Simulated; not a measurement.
**MnVC₆N₆: density, localisation and related maps**

Input file:

```
crystal:
  lattice:
    - [0.0, 5.154052174, 5.154052174]
    - [5.154052174, 0.0, 5.154052174]
    - [5.154052174, 5.154052174, 0.0]
  atoms:
    - { symbol: Mn, position: [0.5, 0.5, 0.5], spin: 1.88 }
    - { symbol: V, position: [0.0, 0.0, 0.0], spin: -1.42 }
    - { symbol: C, position: [0.798826091, 0.201173909, 0.201173909] }
    - { symbol: C, position: [0.201173909, 0.798826091, 0.201173909] }
    - { symbol: C, position: [0.201173909, 0.201173909, 0.798826091] }
    - { symbol: C, position: [0.201173909, 0.798826091, 0.798826091] }
    - { symbol: C, position: [0.798826091, 0.201173909, 0.798826091] }
    - { symbol: C, position: [0.798826091, 0.798826091, 0.201173909] }
    - { symbol: "N", position: [0.6852747243, 0.3147252757, 0.3147252757] }
    - { symbol: "N", position: [0.3147252757, 0.6852747243, 0.3147252757] }
    - { symbol: "N", position: [0.3147252757, 0.3147252757, 0.6852747243] }
    - { symbol: "N", position: [0.3147252757, 0.6852747243, 0.6852747243] }
    - { symbol: "N", position: [0.6852747243, 0.3147252757, 0.6852747243] }
    - { symbol: "N", position: [0.6852747243, 0.6852747243, 0.3147252757] }
basis:
  ecutwfc: 420
kpoints:
  mp_grid: { grid: [6, 6, 6] }
hamiltonian:
  xc: pbe
scf:
  occupations: { method: gaussian, width: 0.1 }
output:
  forces: true
  stress: true
  eigenvalues: true
  populations: true
  write_density: true
  write_potential: true
  elf: true
  volumetric_format: npy
magnetization:
  spin_polarized: true
relax:
  adjacent_minimum: "off"
  f_tol: 0.01
  max_steps: 80
  cell: { stress_tol: 0.05 }
```

Launched as:

```sh
dft run input.yaml --threads 1 --pin off --max-ram 2560MiB --backend cpu --events-out ev --progress --plain --runs-dir out
```

Below, planes, directions and counts refer to the conventional cell (a = 10.32 Å, b = 10.32 Å, c = 10.32 Å, α = 90.00°, β = 90.00°, γ = 90.00°).

The fields are those of the run's last geometry, not of the input's.

Space group Fm-3m; a structure generated by program, which may or may not match a known phase; spin-polarised.

Level of theory: DFT PBE, scalar-relativistic, plane waves, PAW.

In a PAW calculation such maps are meaningful between the atoms, not at the nuclei.

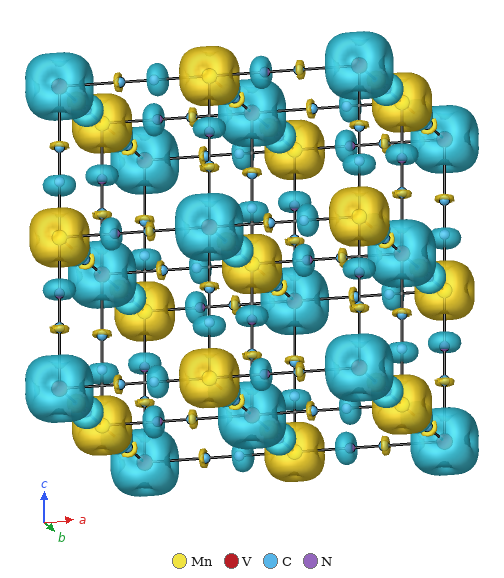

Figure 1. Isosurfaces of the spin density at +0.05 (yellow) and −0.05 e/Å³ (cyan), seen at an oblique angle. Sticks mark near contacts.

Describe the spin distribution.

The largest spin moments sit on Mn: +1.7 μB (×4); V: −1.3 μB (×4) in one cell of 56 atoms: ferrimagnetic (opposed moments on unlike sites) in this solution. The cell of the calculation (14 atoms) carries 0.0 μB of net spin moment.

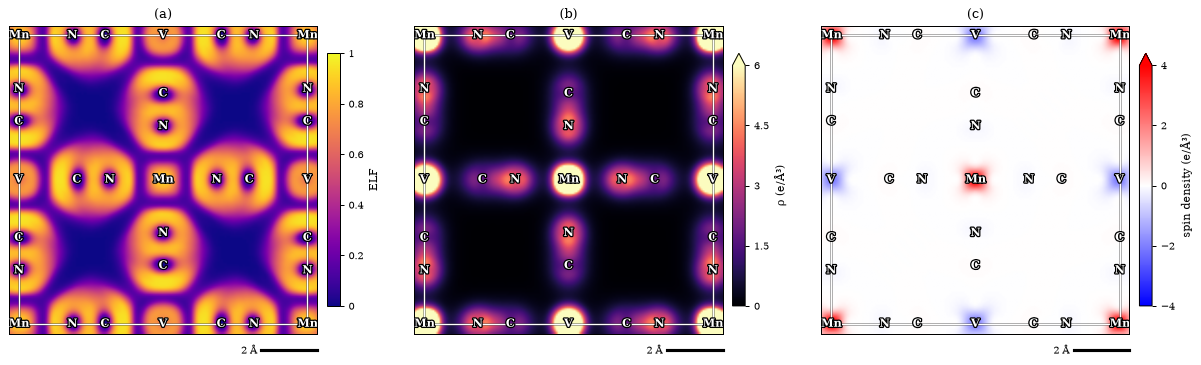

Figure 2. (a) electron localisation function; (b) valence pseudo-density; (c) spin density (up minus down) on the (001) plane of the conventional cell.

Read the bonding off the picture.

The plane passes through Mn, V, C and N nuclei.
C–N (1.17 Å): ρ at the midpoint is about 3.5 e/Å³; the ELF peaks at about 0.85 between the atoms (inside overlapping PAW spheres, so only a guide); a short, multiple covalent bond.
Mn–N (1.91 Å): the density is about 0.78 e/Å³ at the midpoint; the ELF peaks at about 0.90 in the valence shell of N, 0.6 Å from its nucleus, and is about 0.30 at the midpoint (no localised pair shows between them).
V–C (2.08 Å): the density is about 0.61 e/Å³ at the midpoint; the ELF peaks at about 0.95 in the valence shell of C, 0.6 Å from its nucleus, and is about 0.35 at the midpoint.
The density dies away to nearly zero in the voids.
The features right at Mn and V lie inside the PAW spheres, where the map follows smoothed inner orbitals and isn't to be read closely.

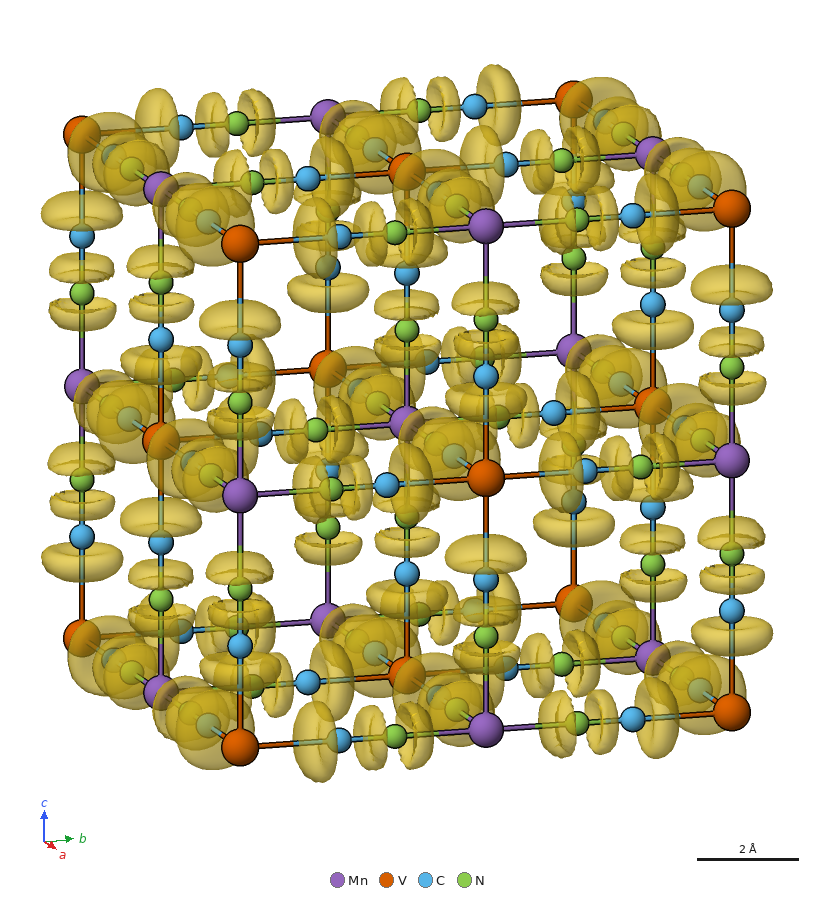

Figure 3. Isosurface of the electron localisation function at 0.8 (yellow), seen slightly off an axis. Core shells and regions of very low density are left out. Sticks mark near contacts.

What do the ELF domains correspond to?

The surface consists of 24 regions between bonded C–N atoms (shared pairs), 24 lobes of the valence shell of C pointing towards V (polar bonds) and 24 lobes of the valence shell of N pointing towards Mn, counted in one cell of 56 atoms. Any copies at cell faces, edges or corners count once.

Timing: the PBE cell relaxation behind this (14 atoms in its input) took 3 min of wall time on one thread of Intel Xeon Platinum 8259CL (Skylake/Cascade Lake), with a peak memory of 0.91 GiB. The host was shared with other jobs. The program was a development build.
